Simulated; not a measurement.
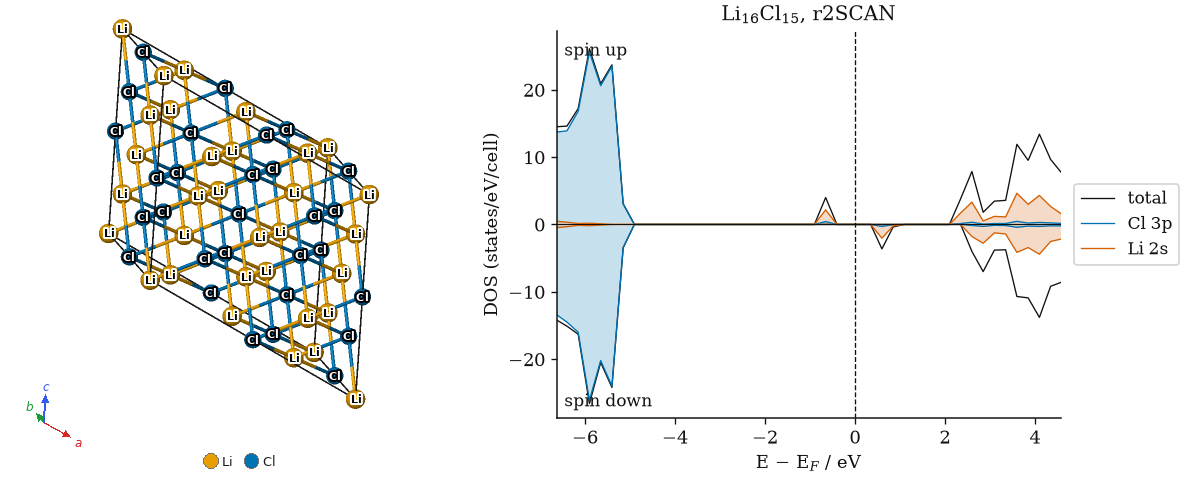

Density of states, beside the structure. Energies are counted from the Fermi level. The partial curves are projected on Löwdin-orthogonalised atomic shells; they sum to less than the total at higher energies, where shells without a projector contribute. Spin-down states are drawn negative.

The input:

```
crystal:
  lattice:
    - [-5.13906712, 5.13906712, 5.13906712]
    - [5.13906712, -5.13906712, 5.13906712]
    - [5.13906712, 5.13906712, -5.13906712]
  atoms:
    - { symbol: Li, position: [0.0, 0.0, 0.0], spin: 0.1667 }
    - { symbol: Li, position: [0.0, 0.25, 0.75], spin: 0.1667 }
    - { symbol: Li, position: [0.0, 0.5, 0.5] }
    - { symbol: Li, position: [0.0, 0.75, 0.25] }
    - { symbol: Li, position: [0.25, 0.0, 0.75], spin: 0.1667 }
    - { symbol: Li, position: [0.25, 0.25, 0.5] }
    - { symbol: Li, position: [0.25, 0.5, 0.25], spin: 0.1667 }
    - { symbol: Li, position: [0.25, 0.75, 0.0] }
    - { symbol: Li, position: [0.5, 0.0, 0.5] }
    - { symbol: Li, position: [0.5, 0.25, 0.25], spin: 0.1667 }
    - { symbol: Li, position: [0.5, 0.5, 0.0], spin: 0.1667 }
    - { symbol: Li, position: [0.5, 0.75, 0.75] }
    - { symbol: Li, position: [0.75, 0.0, 0.25] }
    - { symbol: Li, position: [0.75, 0.25, 0.0] }
    - { symbol: Li, position: [0.75, 0.5, 0.75] }
    - { symbol: Li, position: [0.75, 0.75, 0.5] }
    - { symbol: Cl, position: [0.5, 0.5, 0.5] }
    - { symbol: Cl, position: [0.5, 0.75, 0.25] }
    - { symbol: Cl, position: [0.5, 0.0, 0.0] }
    - { symbol: Cl, position: [0.5, 0.25, 0.75] }
    - { symbol: Cl, position: [0.75, 0.5, 0.25] }
    - { symbol: Cl, position: [0.75, 0.75, 0.0] }
    - { symbol: Cl, position: [0.75, 0.0, 0.75] }
    - { symbol: Cl, position: [0.75, 0.25, 0.5] }
    - { symbol: Cl, position: [0.0, 0.5, 0.0] }
    - { symbol: Cl, position: [0.0, 0.75, 0.75] }
    - { symbol: Cl, position: [0.0, 0.0, 0.5] }
    - { symbol: Cl, position: [0.0, 0.25, 0.25] }
    - { symbol: Cl, position: [0.25, 0.5, 0.75] }
    - { symbol: Cl, position: [0.25, 0.75, 0.5] }
    - { symbol: Cl, position: [0.25, 0.0, 0.25] }
kpoints:
  mp_grid: { grid: [3, 3, 3], shift: [0.0, 0.0, 0.0] }
magnetization:
  spin_polarized: true
scf:
  occupations: { method: fermi_dirac, width: 0.0186 }
  lower_state_search: "off"
  max_iter: 200
hamiltonian:
  pseudopotentials: { kind: paw }
  xc: r2scan
basis:
  ecutwfc: 500
  fft_grid_basis: typed
output:
  forces: true
  stress: true
  eigenvalues: true
  bader: true
  populations: true
  elf: true
  write_potential: true
  volumetric_format: npy
  dos:
    e_range: [-12, 8]
    de: 0.05
    projected: { site_lists: { Cl: [Cl], Li: [Li] } }
checkpoint:
  read: saved_state
```

Question: Is there a gap at the Fermi level, and how wide?

Answer: There is a gap; over the k points computed it is 1.20 eV.

Question: Is the cell magnetic? Give the net moment.

Answer: The two spin channels differ: the cell has a net moment of 1.0 μB, with spin up in the majority.

The run behind this (31 atoms in its input) took 61 s on 4 threads (processor not recorded). The program was a development build.
